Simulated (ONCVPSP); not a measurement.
**An ONCV potential for Ga, from input to tests**

Task: generate the file, and judge it by its errors in other configurations, its logarithmic derivatives, its ghosts and its cutoff.

Program: ONCVPSP 4.0.1.1 (patched build). Reference atom: PBE, scalar-relativistic, spherical and spin-unpolarised. All values are calculated.

**1. The atom and the settings**

The settings as typed:

```
element                 : gallium (Ga, Z = 31)
type                    : optimised norm-conserving Vanderbilt (ONCV)
frozen core             : [Ar]
valence charge          : 13
reference configuration : 3d10 4s1.75 4p1.25
partial waves           : 4s: rc 1.40 bohr, ncon 3, nbas 7, qcut 4.4 1/bohr, 3 projectors, debl 1.5 Ha; 4p: rc 1.95 bohr, ncon 3, nbas 7, qcut 3.7 1/bohr, 2 projectors, debl 1.9 Ha; 3d: rc 0.65 bohr, ncon 5, nbas 10, qcut 13.1 1/bohr, 2 projectors, debl 2.7 Ha
local potential         : polynomial inside 0.60 bohr (lpopt 5, dvloc0 6 Ha)
core correction         : not asked for
```

**2. Generating the potential**

Contents of Ga.dat:

```
# ATOM AND REFERENCE CONFIGURATION
# atsym  z   nc   nv     iexc    psfile
  Ga 31.00    5    3        4      upf
#
#   n    l    f
    1    0    2.00
    2    0    2.00
    2    1    6.00
    3    0    2.00
    3    1    6.00
    3    2   10.00
    4    0    1.75
    4    1    1.25
#
# PSEUDOPOTENTIAL AND OPTIMIZATION
# lmax
    2
#
#   l,   rc,      ep,       ncon, nbas, qcut
    0    1.40    0.00    3    7    4.40
    1    1.95    0.00    3    7    3.70
    2    0.65    0.00    5   10   13.10
#
# LOCAL POTENTIAL
# lloc, lpopt,  rc(5),   dvloc0
    4    5    0.60    6.00
#
# VANDERBILT-KLEINMAN-BYLANDER PROJECTORs
# l, nproj, debl
    0    3    1.50
    1    2    1.90
    2    2    2.70
#
# MODEL CORE CHARGE
# icmod, fcfact, rcfact
    0    0.00    0.00
#
# LOG DERIVATIVE ANALYSIS
# epsh1, epsh2, depsh
   -2.00    5.00    0.02
#
# OUTPUT GRID
# rlmax, drl
    6.00    0.01
#
# TEST CONFIGURATIONS
# ncnf
    4
# nvcnf
#   n    l    f
    3
    3    2   10.00
    4    0    2.00
    4    1    1.00
#
    3
    3    2   10.00
    4    0    2.00
    4    1    0.00
#
    3
    3    2   10.00
    4    0    1.00
    4    1    0.00
#
    3
    3    2   10.00
    4    0    1.00
    4    1    1.00
#
```

Launch:

```console
oncvpsp.x < Ga.dat > Ga.out
```

Output in Ga.out (without the consistency checks and plot data):

```text
ONCVPSP  (Optimized Norm-Conservinng Vanderbilt PSeudopotential)
scalar-relativistic version 4.0.1.1, modified

#   n    l    f        energy (Ha)
    1    0    2.00    -3.7596299E+02
    2    0    2.00    -4.6407468E+01
    2    1    6.00    -4.0399411E+01
    3    0    2.00    -5.4621266E+00
    3    1    6.00    -3.6516038E+00
    3    2   10.00    -7.2202106E-01
    4    0    1.75    -3.3962037E-01
    4    1    1.25    -1.0228636E-01

Reference configufation results
  iterations    30
  all-electron total energy (Ha)   -1.94387887D+03

Begin loop to  construct optimized pseudo wave functions
and semi-local pseudopoentials for all angular momenta

   Wellstate for l =  0  n =  5
     eigenvalue =   1.1604
     asymptotic potential =   1.6604
     half-point radius =  3.1143

   Wellstate for l =  0  n =  6
     eigenvalue =   2.6604
     asymptotic potential =   3.1604
     half-point radius =  3.4012

Calculating optimized projector #   1

 for l=   0

    Fraction of norm inside rc  0.123141
    Optimizing pswf for qcut=   4.40 a_B^-1,  ecut=   9.66 Ha
    Residual kinetic energy error=  6.91D-04 Ha

    Energy error per electron        Cutoff
         Ha          eV             Ha
         0.01000     0.27211        4.74
         0.00100     0.02721        7.71
         0.00010     0.00272       66.99
         0.00001     0.00027      110.78

Calculating optimized projector #   2

 for l=   0

    Fraction of norm inside rc  0.118838
    Optimizing pswf for qcut=   4.40 a_B^-1,  ecut=   9.66 Ha
    Residual kinetic energy error=  3.67D-03 Ha

    Energy error per electron        Cutoff
         Ha          eV             Ha
         0.01000     0.27211        7.94
         0.00100     0.02721       14.19
         0.00010     0.00272      107.09
         0.00001     0.00027      125.83

Calculating optimized projector #   3

 for l=   0

    Fraction of norm inside rc  0.086551
    Optimizing pswf for qcut=   4.40 a_B^-1,  ecut=   9.66 Ha
    Residual kinetic energy error=  1.30D-02 Ha

    Energy error per electron        Cutoff
         Ha          eV             Ha
         0.01000     0.27211       10.17
         0.00100     0.02721       15.75
         0.00010     0.00272      131.02
         0.00001     0.00027      164.42

   Wellstate for l =  1  n =  6
     eigenvalue =   1.7977
     asymptotic potential =   2.2977
     half-point radius =  4.4972

Calculating optimized projector #   1

 for l=   1

    Fraction of norm inside rc  0.154436
    Optimizing pswf for qcut=   3.70 a_B^-1,  ecut=   6.85 Ha
    Residual kinetic energy error=  1.81D-04 Ha

    Energy error per electron        Cutoff
         Ha          eV             Ha
         0.01000     0.27211        1.38
         0.00100     0.02721        3.69
         0.00010     0.00272        8.02
         0.00001     0.00027       38.81

Calculating optimized projector #   2

 for l=   1

    Fraction of norm inside rc  0.130775
    Optimizing pswf for qcut=   3.70 a_B^-1,  ecut=   6.85 Ha
    Residual kinetic energy error=  2.26D-03 Ha

    Energy error per electron        Cutoff
         Ha          eV             Ha
         0.01000     0.27211        4.85
         0.00100     0.02721        7.78
         0.00010     0.00272       24.63
         0.00001     0.00027       61.17

   Wellstate for l =  2  n =  4
     eigenvalue =   1.9780
     asymptotic potential =   2.4780
     half-point radius =  1.9004

Calculating optimized projector #   1

 for l=   2

    Fraction of norm inside rc  0.439292
    Optimizing pswf for qcut=  13.12 a_B^-1,  ecut=  86.05 Ha
    Residual kinetic energy error=  2.06D-01 Ha

    Energy error per electron        Cutoff
         Ha          eV             Ha
         0.01000     0.27211      731.62
         0.00100     0.02721      887.59
         0.00010     0.00272      964.98
         0.00001     0.00027     1167.30

Calculating optimized projector #   2

 for l=   2

    Fraction of norm inside rc  0.085281
    Optimizing pswf for qcut=  13.12 a_B^-1,  ecut=  86.05 Ha
    Residual kinetic energy error=  6.17D-02 Ha

    Energy error per electron        Cutoff
         Ha          eV             Ha
         0.01000     0.27211      120.82
         0.00100     0.02721      923.87
         0.00010     0.00272     1111.86
         0.00001     0.00027     1200.10

Construct Vanderbilt / Kleinmman-Bylander projectors

B matrix Hermiticity error, ll=   0
   1   2    7.8244E-05
   1   3   -1.4914E-04
   2   3    8.0259E-05

  Orthonormal projector coefficients -6.2394E+01  1.9688E+01  6.2144E+00

B matrix Hermiticity error, ll=   1
   1   2   -6.2541E-05

  Orthonormal projector coefficients  7.3862E+00  4.6197E-01

B matrix Hermiticity error, ll=   2
   1   2    5.2882E-04

  Orthonormal projector coefficients -3.8191E+02 -1.9527E+01

Pseudoatom total energy  -76.706540

Diagnostic tests using Vanderbilt-Kleinman-Bylander pseudopotentials
  1 or more projectors used as specified by nproj input data

   l    rcore       rmatch      e in        delta e   norm test  slope test

   0   1.4007791   1.4433098  -0.3396204  -0.0000534   0.9998951   1.0002195
run_diag: lschvkbbe ERROR   2   1   0  60  1.16037964E+00  9.94341675E-01
   0   1.4007791   1.4433098   1.1603796  -0.1660380   0.0428507   0.0618733
run_diag: lschvkbbe ERROR   3   1   0  60  2.66037965E+00  2.34434168E+00
   0   1.4007791   1.4433098   2.6603796  -0.3160380   0.1196876   0.1540228

   1   1.9581979   2.0176530  -0.1022864   0.0000118   1.0000557   0.9998216
   1   1.9581979   2.0176530   1.7977136   0.0000584   1.0001805   1.0001805

   2   0.6513706   0.6711476  -0.7220211   0.0000860   1.0002185   1.0001679
   2   0.6513706   0.6711476   1.9779789  -0.0000034   1.0005837   1.0005837

 Testing for bound ghosts
   n   l    E NL Schr. Eq   E Basis Diag.   E Cutoff

       0                       -5.580363    176.06  WARNING - GHOST(-)
   1   0       -0.339674       -0.292669    176.06

   2   1       -0.102275       -0.074853     57.37

   3   2       -0.721935       -0.630870   1304.28

 Testing for highly-localized positive-energy ghosts
       l    <radius>/rc     E Basis Diag.   E Cutoff

       0        0.968650       14.884389    176.06  WARNING - GHOST(+)

       0        0.923390       34.160344    176.06  WARNING - GHOST(+)

       1        0.246935        0.248280     57.37  WARNING - GHOST(+)

Test configuration 0

   n   l     f        eae           eps        diff
   1   0  2.0000 -375.96299114
   2   0  2.0000  -46.40746776
   2   1  6.0000  -40.39941071
   3   0  2.0000   -5.46212656
   3   1  6.0000   -3.65160384
   3   2 10.0000   -0.72202106   -0.72193506    8.60D-05
   4   0  1.7500   -0.33962037   -0.33967380   -5.34D-05
   4   1  1.2500   -0.10228636   -0.10227456    1.18D-05

    Total energies and differences
      AE_ref= -1.94387887D+03  AE_tst= -1.94387887D+03  dif=  0.00D+00
      PS_ref= -7.67065395D+01  PS_tst= -7.67065395D+01  dif= -1.42D-14
      PSP excitation error=  1.42D-14

Test configuration 1

   n   l     f        eae           eps        diff
   1   0  2.0000 -375.94425129
   2   0  2.0000  -46.38958798
   2   1  6.0000  -40.38149478
   3   0  2.0000   -5.44352838
   3   1  6.0000   -3.63301169
   3   2 10.0000   -0.70391502   -0.70403782   -1.23D-04
   4   0  2.0000   -0.32885947   -0.32893223   -7.28D-05
   4   1  1.0000   -0.09478380   -0.09476657    1.72D-05

    Total energies and differences
      AE_ref= -1.94387887D+03  AE_tst= -1.94393780D+03  dif= -5.89D-02
      PS_ref= -7.67065395D+01  PS_tst= -7.67654897D+01  dif= -5.90D-02
      PSP excitation error=  2.53D-05

Test configuration 2

   n   l     f        eae           eps        diff
   1   0  2.0000 -376.25088414
   2   0  2.0000  -46.69347132
   2   1  6.0000  -40.68571976
   3   0  2.0000   -5.74784119
   3   1  6.0000   -3.93746457
   3   2 10.0000   -1.00775638   -1.00662976    1.13D-03
   4   0  2.0000   -0.60019325   -0.60024570   -5.25D-05

    Total energies and differences
      AE_ref= -1.94387887D+03  AE_tst= -1.94372876D+03  dif=  1.50D-01
      PS_ref= -7.67065395D+01  PS_tst= -7.65564628D+01  dif=  1.50D-01
      PSP excitation error=  3.56D-05

Test configuration 3

psatom: WARNING lschvkbb convergence error n,l,iter=   2   1  38
ea(ii),et,emin,emax -4.579682E-01 -4.731707E-01 -4.731707E-01 -4.731707E-01
run_config: WARNING for fully non-local PS atom, stg. 1
 WARNING no output for configuration 4

Test configuration 4

   n   l     f        eae           eps        diff
   1   0  2.0000 -376.32065050
   2   0  2.0000  -46.75986497
   2   1  6.0000  -40.75221099
   3   0  2.0000   -5.81717299
   3   1  6.0000   -4.00670842
   3   2 10.0000   -1.07488577   -1.07291186    1.97D-03
   4   0  1.0000   -0.64029182   -0.64007426    2.18D-04
   4   1  1.0000   -0.36536893   -0.36525137    1.18D-04

    Total energies and differences
      AE_ref= -1.94387887D+03  AE_tst= -1.94345782D+03  dif=  4.21D-01
      PS_ref= -7.67065395D+01  PS_tst= -7.62854856D+01  dif=  4.21D-01
      PSP excitation error= -1.42D-06
```

Wall time 7.1 s (1 thread of Neoverse-N1, shared host).

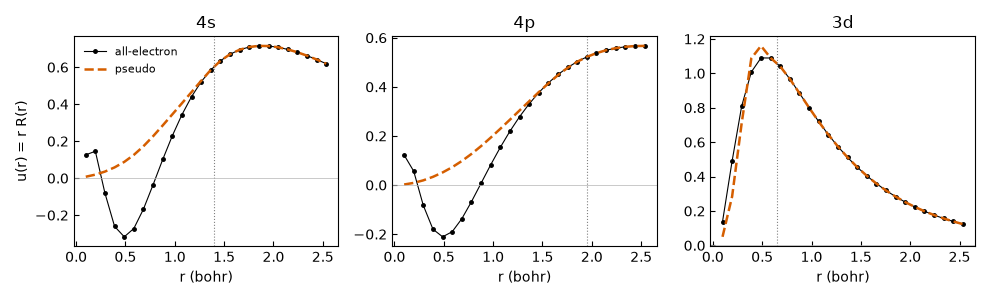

Bound waves of the atom and their pseudo partners (4s, 4p, 3d), with the matching radii dotted. The curves join 26 sampled radii, too few to resolve the innermost nodes.

**3. The configuration tests of the same run**

1 test gave no usable energy difference (3d10 4s1 4p0).

The tests as a table, with energies relative to 3d10 4s1.75 4p1.25.

```csv
valence configuration,charge,ΔE all-electron (eV),error AE − PS (meV)
3d10 4s2 4p1,0,-1.603,+0.7
3d10 4s2 4p0,+1,4.085,+1.0
3d10 4s1 4p1,+1,11.457,0.0
```

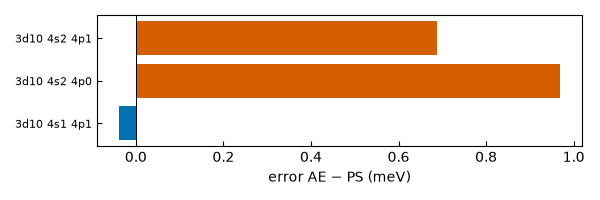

Error of the potential in each test configuration.

**4. Logarithmic derivatives**

Taken from the files of the generation run. The phase is arctan(r·R′/R) of the radial function R, unwrapped, with energies in Ha. A pole is an energy at which the radial function vanishes at the test radius. The pseudo phase is shifted by a multiple of π to meet the all-electron one at the reference energy. Levels narrower than the energy grid can be missing from the poles. The last column is the largest difference on the grid between −0.5 and +0.5 Ha.

| channel | radius (bohr) | reference (Ha) | poles AE | poles PS | window around the reference with phases within 0.05 rad (Ha) | largest difference near zero (rad) |
| --- | --- | --- | --- | --- | --- | --- |
| s | 1.42 | -0.34 | none | none | the whole range | 0.000 |
| p | 1.98 | -0.10 | 2.14 | 0.24, 2.14 | below 0.2 | 3.138 |
| d | 0.66 | -0.72 | none | none | the whole range | 0.000 |

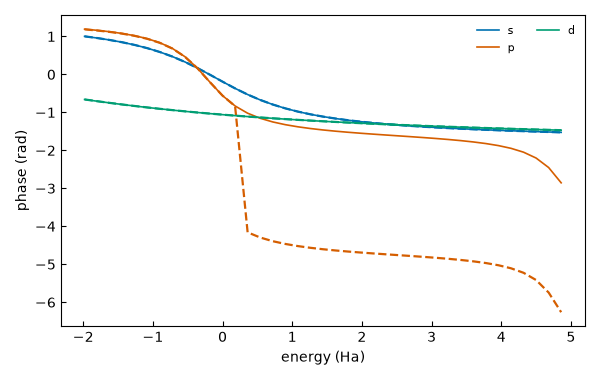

Phases by channel: all-electron solid, pseudo dashed.

**5. Convergence and ghost test**

Read off the output, the cutoffs (Ha) at which the residual kinetic energy of the hardest occupied pseudo-wave falls to 1 and 0.1 mHa per electron: 888 Ha and 965 Ha.

The program's own ghost test: GHOST(-) flagged for s at -151.8 eV; GHOST(+) flagged for s at 405.0 eV, s at 929.6 eV, p at 6.8 eV.

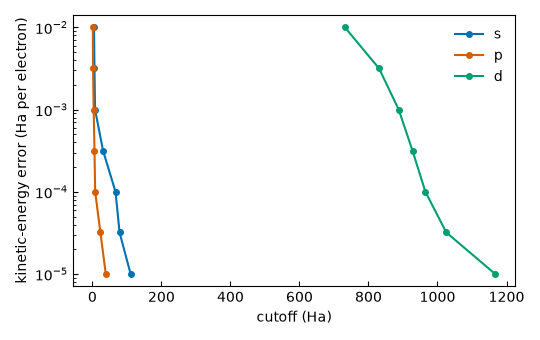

Convergence profile of the first projector's wave in each channel.

**6. Outcome**

```
                                                quantity                                         value
  cutoffs for 1 and 0.1 mHa per electron, occupied waves                             888 Ha and 965 Ha
                                            bound ghosts                               s at -151.85 eV
                                          GHOST(+) flags           s at 405 eV, s at 930 eV, p at 7 eV
                            largest test error (AE − PS)  +1.0 meV, for 3d10 4s2 4p0 (1 test unsolved)
largest phase difference near zero energy, channels read                                     3.138 rad
```

What this shows: A bound ghost (s) makes it unfit for use: electrons can fall into a state that the atom doesn't have. Close by lies the frozen 3s level (-148.6 eV). The worst unpolarised test, 3d10 4s2 4p0, is off by 1.0 meV on 4.1 eV; by total energies transferability rates as very good where solved. Atomic tests can pass in spite of a ghost, since they solve only for the levels asked. Of the tests 1 gave no usable energy difference, which is a warning in itself. The potential is very hard: the looser tolerance needs 888 Ha. At the looser tolerance the 3d wave is the slowest; 4s needs 8 Ha. Near zero energy the largest phase difference among the channels read is 3.14 rad, in the p channel. A step near π is an extra or missing state, not a misfit of shape. The pseudo curves have a pole with no partner nearby in the atom's: p at 0.24 Ha. At positive energy that is a spurious or a displaced resonance. The program also flags highly localised states, GHOST(+) (s, p). These are tests on the free atom; a crystal test is still owed.
